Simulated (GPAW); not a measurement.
# AlHCl₂: calculation of the molecule and its ions (part 1 of 3)

AlHCl₂, SMILES [Cl][AlH][Cl], computed with vdW-DF-cx/dzp, scalar-relativistic datasets (GPAW 26.7.0).

The geometry comes from this level: GFN2-xTB.

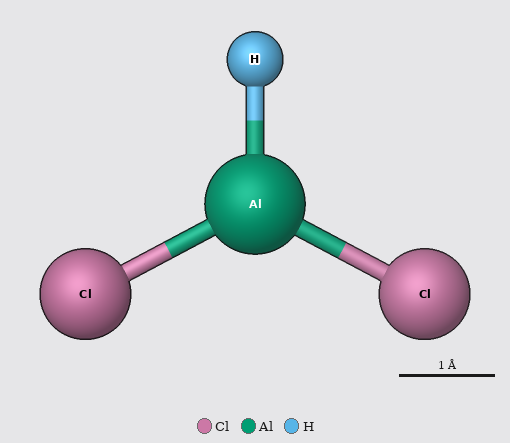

Fig. 1: The structure as given in the input (ball-and-stick view, seen on its broad side). Sticks mark near contacts.

**Input file (gs_ipea.py)**
```python
import numpy as np
from ase import Atoms
from ase.units import Bohr
from gpaw import GPAW
from gpaw.utilities.adjust_cell import adjust_cell

# Set up the molecule
positions_bohr = np.array(
              [[ -2.334813,   1.319974,   2.611072],
               [  0.140388,   0.101478,  -0.035224],
               [ -0.228770,  -3.175250,  -1.969699],
               [  2.423196,   1.753798,  -0.606149]])
mol = Atoms('ClAlClH', positions=positions_bohr * Bohr)
adjust_cell(mol, 4.5, h=0.2)

energies = {}
for name, charge, unpaired in [('neutral', 0, 0), ('oxidised', 1, 1), ('reduced', -1, 1)]:
    mol.set_initial_magnetic_moments([unpaired / len(mol)] * len(mol))
    calc = GPAW(mode='lcao',
                basis='dzp',
                h=0.2,
                xc={'name': 'vdW-DF-cx', 'backend': 'libvdwxc'},
                charge=charge,
                occupations={'name': 'fermi-dirac', 'width': 0.0, 'fixmagmom': unpaired > 0},
                maxiter=120,
                symmetry='off',
                txt='-')
    mol.calc = calc
    energies[name] = mol.get_potential_energy()
    print(f'{name:10} {energies[name]:12.5f} eV')

ip = energies['oxidised'] - energies['neutral']
print(f'Vertical IP = {ip:.3f} eV')
ea = energies['neutral'] - energies['reduced']
print(f'Vertical EA             {ea:.3f} eV')
```

Machine: 1 thread of Arm Neoverse V1, 24 GiB of memory available, shared host.

Launched with:
```bash
python gs_ipea.py > gs_ipea.log
```

**The program's output**
```
__  _  _
 | _ |_)|_||  |
 |__||  | ||/\| - 26.7.0

units:  Angstrom and eV
cores:  1
OpenMP: False

Versions:
  Python: 3.12.14
  ASE:    3.29.0
  Numpy:  2.5.5
  Scipy:  1.18.1
  Libxc:  7.0.0

        _gpaw.cpython-312-aarch64-linux-gnu.so

Input parameters:
  mode=LCAO(),
  basis={'default': 'dzp'},
  charge=0.0,
  h=0.2,
  maxiter=120,
  occupations=Occupations(name='fermi-dirac', width=0.0, fixmagmom=False),
  symmetry=Symmetry(point_group=False, time_reversal=False),
  xc=XC(name='vdW-DF-cx', backend='libvdwxc')
        .----------------------------.
       /|                            |
      / |                            |
     /  |                            |
    /   |                            |
   /    |                            |
  /     |                            |
 *      |                            |
 |      |                            |
 |      |        Cl                  |
 |      |                            |
 |      |          Al  H             |
 |      |                            |
 |      |         Cl                 |
 |      |                            |
 |      .----------------------------.
 |     /                            /
 |    /                            /
 |   /                            /
 |  /                            /
 | /                            /
 |/                            /
 *----------------------------*

Atoms  # Å, Bohr magnetons
|   | symbol |        x |        y |        z |    initial magnetic moments |
|---|--------|----------|----------|----------|-----------------------------|
| 0 |     Cl | 4.741085 | 7.074600 | 7.212020 | ( 0.0000,  0.0000,  0.0000) |
| 1 |     Al | 6.050905 | 6.429800 | 5.811660 | ( 0.0000,  0.0000,  0.0000) |
| 2 |     Cl | 5.855555 | 4.695830 | 4.787980 | ( 0.0000,  0.0000,  0.0000) |
| 3 |      H | 7.258915 | 7.304170 | 5.509540 | ( 0.0000,  0.0000,  0.0000) |

Unit cell  # Å
| periodic |         x |         y |         z |   lengths |    angles |
|----------|-----------|-----------|-----------|-----------|-----------|
|       no | 12.000000 |  0.000000 |  0.000000 | 12.000000 | 90.000000 |
|       no |  0.000000 | 12.000000 |  0.000000 | 12.000000 | 90.000000 |
|       no |  0.000000 |  0.000000 | 12.000000 | 12.000000 | 90.000000 |

Number of symmetries: 1
Symmetry operations  # r_c * U_cc + t_c -> r_c
|   | kind |            matrix            |
|---|------|------------------------------|
| 0 |  E   |  1, 0, 0,  0, 1, 0,  0, 0, 1 |

BZ-sampling:
  Number of BZ points: 1
  Number of IBZ points: 1

  Monkhorst-Pack size: [1, 1, 1]
  Monkhorst-Pack shift: [0, 0, 0]

K-points  # in reciprocal-cell coordinates
|   |                                coordinates |     weight |
|---|--------------------------------------------|------------|
| 0 | (  0.00000000,   0.00000000,   0.00000000) | 1.00000000 |

basis functions: 44
Spin-components: 1 (collinear spins)
Bands:           13
Projectors:      18
Spin-degeneracy: 2
Datatype:        <class 'float'>

  Storage: CPU
  Wave functions: 4_576 bytes (4_576 per core)

Parallelization:
  kpt:    1
  domain: 1
  band:   1

Density:
  Valence electrons: 18.0
  Components: 1
  Grid points: [60 60 60]
  Charge: 0.0  # |e|

Potential:
  Grid points: [60 60 60]

species:
  Cl:
    name:    Chlorine
    Z:       17.0
    valence: 7
    core:    10
    charge:  0.0  # [|e|]
    file:    Cl.PBE.gz
    compensation charges:
      type: gauss
      rc: 0.25  # [Å]
      lmax: 2
    cutoffs:
      filter: 1.40  # [Å]
      core: 1.49  # [Å]
    projectors
    | kind |    occ | energy [eV] | rcut [Å] |
    |------|--------|-------------|----------|
    |   3s |  2.000 |     -20.689 |    0.794 |
    |   3p |  5.000 |      -8.594 |    0.794 |
    |    s |        |       6.523 |    0.794 |
    |    p |        |      18.617 |    0.794 |
    |    d |        |       0.000 |    0.794 |

    LCAO basis set for Cl:
      Name: dzp
      File: Cl.dzp.basis.gz
      Number of radial functions: 5
      Number of spherical harmonics: 13
        l=0, rc=5.1719 Bohr: 3s-sz confined orbital
        l=1, rc=6.2656 Bohr: 3p-sz confined orbital
        l=0, rc=2.8281 Bohr: 3s-dz split-valence wave
        l=1, rc=3.5156 Bohr: 3p-dz split-valence wave
        l=2, rc=6.2656 Bohr: d-type Gaussian polarization
      Number of RI-basis functions 0

  Al:
    name:    Aluminium
    Z:       13.0
    valence: 3
    core:    10
    charge:  0.0  # [|e|]
    file:    Al.PBE.gz
    compensation charges:
      type: gauss
      rc: 0.34  # [Å]
      lmax: 2
    cutoffs:
      filter: 1.91  # [Å]
      core: 2.36  # [Å]
    projectors
    | kind |    occ | energy [eV] | rcut [Å] |
    |------|--------|-------------|----------|
    |   3s |  2.000 |      -7.753 |    1.085 |
    |   3p |  1.000 |      -2.712 |    1.085 |
    |    s |        |      19.459 |    1.085 |
    |    p |        |      24.499 |    1.085 |
    |    d |        |       0.000 |    1.085 |

    LCAO basis set for Al:
      Name: dzp
      File: Al.dzp.basis.gz
      Number of radial functions: 5
      Number of spherical harmonics: 13
        l=0, rc=7.8750 Bohr: 3s-sz confined orbital
        l=1, rc=10.4219 Bohr: 3p-sz confined orbital
        l=0, rc=4.6094 Bohr: 3s-dz split-valence wave
        l=1, rc=6.2812 Bohr: 3p-dz split-valence wave
        l=2, rc=10.4219 Bohr: d-type Gaussian polarization
      Number of RI-basis functions 0

  H:
    name:    Hydrogen
    Z:       1.0
    valence: 1
    core:    0
    charge:  0.0  # [|e|]
    file:    H.PBE.gz
    compensation charges:
      type: gauss
      rc: 0.15  # [Å]
      lmax: 2
    cutoffs:
      filter: 0.85  # [Å]
      core: 0.53  # [Å]
    projectors
    | kind |    occ | energy [eV] | rcut [Å] |
    |------|--------|-------------|----------|
    |   1s |  1.000 |      -6.494 |    0.476 |
    |    s |        |      20.717 |    0.476 |
    |    p |        |       0.000 |    0.476 |

    LCAO basis set for H:
      Name: dzp
      File: H.dzp.basis.gz
      Number of radial functions: 3
      Number of spherical harmonics: 5
        l=0, rc=6.4219 Bohr: 1s-sz confined orbital
        l=0, rc=3.6094 Bohr: 1s-dz split-valence wave
        l=1, rc=6.4219 Bohr: p-type Gaussian polarization
      Number of RI-basis functions 0

Reference energy: -31725.812219  # eV

eigensolver:
  <gpaw.new.lcao.eigensolver.LCAOEigensolver object at 0xeb3e1111f740>
density mixing:
  MSR1-Mixer
  Pratt-step length: 0.05
  Maximum mixing coefficient: 0.75
  Old densities: 10
  SVD Regularization: 0.005
  Good broyden scale: 1.0
  Trust region scale: 1.0
  Backstep threshold: 4.0
  History deletion threshold: 6.0
  Fourier metric: weight=20.0, sigma=0.015

occupation numbers:
  # Zero width

FastPoissonSolver using
    Stencil: 6*3+1=19 point O(h^6) finite-difference Laplacian
    FFT axes: []
    FST axes: [np.int64(0), np.int64(1), np.int64(2)]

xc functional:
  name: vdW-DF-cx with libvdwxc
  Mode: serial
  Semilocal: GGA_X_LV_RPW86+LDA_C_PW with 2 nearest neighbor stencil
  Local blocksize: 120 x 120 x 120
  PAW datasets: PBE
interpolation: tri-quintic # 5. degree polynomial

        .----------------------------.
       /|                            |
      / |                            |
     /  |                            |
    /   |                            |
   /    |                            |
  /     |                            |
 *      |                            |
 |      |                            |
 |      |        Cl                  |
 |      |                            |
 |      |          Al  H             |
 |      |                            |
 |      |         Cl                 |
 |      |                            |
 |      .----------------------------.
 |     /                            /
 |    /                            /
 |   /                            /
 |  /                            /
 | /                            /
 |/                            /
 *----------------------------*

Atoms  # Å, Bohr magnetons
|   | symbol |        x |        y |        z |    initial magnetic moments |
|---|--------|----------|----------|----------|-----------------------------|
| 0 |     Cl | 4.741085 | 7.074600 | 7.212020 | ( 0.0000,  0.0000,  0.0000) |
| 1 |     Al | 6.050905 | 6.429800 | 5.811660 | ( 0.0000,  0.0000,  0.0000) |
| 2 |     Cl | 5.855555 | 4.695830 | 4.787980 | ( 0.0000,  0.0000,  0.0000) |
| 3 |      H | 7.258915 | 7.304170 | 5.509540 | ( 0.0000,  0.0000,  0.0000) |

Unit cell  # Å
| periodic |         x |         y |         z |   lengths |    angles |
|----------|-----------|-----------|-----------|-----------|-----------|
|       no | 12.000000 |  0.000000 |  0.000000 | 12.000000 | 90.000000 |
|       no |  0.000000 | 12.000000 |  0.000000 | 12.000000 | 90.000000 |
|       no |  0.000000 |  0.000000 | 12.000000 | 12.000000 | 90.000000 |

Number of symmetries: 1
Symmetry operations  # r_c * U_cc + t_c -> r_c
|   | kind |            matrix            |
|---|------|------------------------------|
| 0 |  E   |  1, 0, 0,  0, 1, 0,  0, 0, 1 |

BZ-sampling:
  Number of BZ points: 1
  Number of IBZ points: 1

  Monkhorst-Pack size: [1, 1, 1]
  Monkhorst-Pack shift: [0, 0, 0]

K-points  # in reciprocal-cell coordinates
|   |                                coordinates |     weight |
|---|--------------------------------------------|------------|
| 0 | (  0.00000000,   0.00000000,   0.00000000) | 1.00000000 |

basis functions: 44
Spin-components: 1 (collinear spins)
Bands:           13
Projectors:      18
Spin-degeneracy: 2
Datatype:        <class 'float'>

  Storage: CPU
  Wave functions: 4_576 bytes (4_576 per core)

Parallelization:
  kpt:    1
  domain: 1
  band:   1

Density:
  Valence electrons: 18.0
  Components: 1
  Grid points: [60 60 60]
  Charge: 0.0  # |e|

Potential:
  Grid points: [60 60 60]

species:
  Cl:
    name:    Chlorine
    Z:       17.0
    valence: 7
    core:    10
    charge:  0.0  # [|e|]
    file:    Cl.PBE.gz
    compensation charges:
      type: gauss
      rc: 0.25  # [Å]
      lmax: 2
    cutoffs:
      filter: 1.40  # [Å]
      core: 1.49  # [Å]
    projectors
    | kind |    occ | energy [eV] | rcut [Å] |
    |------|--------|-------------|----------|
    |   3s |  2.000 |     -20.689 |    0.794 |
    |   3p |  5.000 |      -8.594 |    0.794 |
    |    s |        |       6.523 |    0.794 |
    |    p |        |      18.617 |    0.794 |
    |    d |        |       0.000 |    0.794 |

    LCAO basis set for Cl:
      Name: dzp
      File: Cl.dzp.basis.gz
      Number of radial functions: 5
      Number of spherical harmonics: 13
        l=0, rc=5.1719 Bohr: 3s-sz confined orbital
        l=1, rc=6.2656 Bohr: 3p-sz confined orbital
        l=0, rc=2.8281 Bohr: 3s-dz split-valence wave
        l=1, rc=3.5156 Bohr: 3p-dz split-valence wave
        l=2, rc=6.2656 Bohr: d-type Gaussian polarization
      Number of RI-basis functions 0

  Al:
    name:    Aluminium
    Z:       13.0
    valence: 3
    core:    10
    charge:  0.0  # [|e|]
    file:    Al.PBE.gz
    compensation charges:
      type: gauss
      rc: 0.34  # [Å]
      lmax: 2
    cutoffs:
      filter: 1.91  # [Å]
      core: 2.36  # [Å]
    projectors
    | kind |    occ | energy [eV] | rcut [Å] |
    |------|--------|-------------|----------|
    |   3s |  2.000 |      -7.753 |    1.085 |
    |   3p |  1.000 |      -2.712 |    1.085 |
    |    s |        |      19.459 |    1.085 |
    |    p |        |      24.499 |    1.085 |
    |    d |        |       0.000 |    1.085 |

    LCAO basis set for Al:
      Name: dzp
      File: Al.dzp.basis.gz
      Number of radial functions: 5
      Number of spherical harmonics: 13
        l=0, rc=7.8750 Bohr: 3s-sz confined orbital
        l=1, rc=10.4219 Bohr: 3p-sz confined orbital
        l=0, rc=4.6094 Bohr: 3s-dz split-valence wave
        l=1, rc=6.2812 Bohr: 3p-dz split-valence wave
        l=2, rc=10.4219 Bohr: d-type Gaussian polarization
      Number of RI-basis functions 0

  H:
    name:    Hydrogen
    Z:       1.0
    valence: 1
    core:    0
    charge:  0.0  # [|e|]
    file:    H.PBE.gz
    compensation charges:
      type: gauss
      rc: 0.15  # [Å]
      lmax: 2
    cutoffs:
      filter: 0.85  # [Å]
      core: 0.53  # [Å]
    projectors
    | kind |    occ | energy [eV] | rcut [Å] |
    |------|--------|-------------|----------|
    |   1s |  1.000 |      -6.494 |    0.476 |
    |    s |        |      20.717 |    0.476 |
    |    p |        |       0.000 |    0.476 |

    LCAO basis set for H:
      Name: dzp
      File: H.dzp.basis.gz
      Number of radial functions: 3
      Number of spherical harmonics: 5
        l=0, rc=6.4219 Bohr: 1s-sz confined orbital
        l=0, rc=3.6094 Bohr: 1s-dz split-valence wave
        l=1, rc=6.4219 Bohr: p-type Gaussian polarization
      Number of RI-basis functions 0

Reference energy: -31725.812219  # eV

eigensolver:
  <gpaw.new.lcao.eigensolver.LCAOEigensolver object at 0xeb3e0ef383e0>
density mixing:
  MSR1-Mixer
  Pratt-step length: 0.05
  Maximum mixing coefficient: 0.75
  Old densities: 10
  SVD Regularization: 0.005
  Good broyden scale: 1.0
  Trust region scale: 1.0
  Backstep threshold: 4.0
  History deletion threshold: 6.0
  Fourier metric: weight=20.0, sigma=0.015

occupation numbers:
  # Zero width

FastPoissonSolver using
    Stencil: 6*3+1=19 point O(h^6) finite-difference Laplacian
    FFT axes: []
    FST axes: [np.int64(0), np.int64(1), np.int64(2)]

xc functional:
  name: vdW-DF-cx with libvdwxc
  Mode: serial
  Semilocal: GGA_X_LV_RPW86+LDA_C_PW with 2 nearest neighbor stencil
  Local blocksize: 120 x 120 x 120
  PAW datasets: PBE
interpolation: tri-quintic # 5. degree polynomial

Initialization done in: 6.681 s

convergence criteria:
- Maximum [total energy] change in last 3 cyles: 0.0005 eV / valence electron
- Maximum integral of absolute [dens]ity change: 0.0001 electrons / valence electron
- Maximum integral of absolute [eigenst]ate change: 4e-08 eV^2 / valence electron
maximum number of iterations: 120

SCF iterations
|iter     |     time |      energy | eigst |  dens |
|---------|----------|-------------|-------|-------|
|iter:   1| 00:00:07 |   13.353010 |      c|       |
|iter:   2| 00:00:09 |   13.457905 |      c| -0.96 |
|iter:   3| 00:00:11 |   14.030614 |      c| -0.99 |
|iter:   4| 00:00:13 |   14.032112 |      c| -1.60 |
|iter:   5| 00:00:15 |   14.031653c|      c| -2.09 |
|iter:   6| 00:00:17 |   14.031679c|      c| -2.96 |
|iter:   7| 00:00:19 |   14.031679c|      c| -3.48 |
|iter:   8| 00:00:22 |   14.031679c|      c| -4.08c|

Converged in 8 steps
SCF loop duration: 14.698 s (1.837 s/step)
Energy contributions relative to reference atoms: (reference = -31725.812219)
```

Cost: the GPAW run behind this (4 atoms in its input) took 2.3 min of wall time on one thread of Arm Neoverse V1. The machine was shared, so the time is rough.
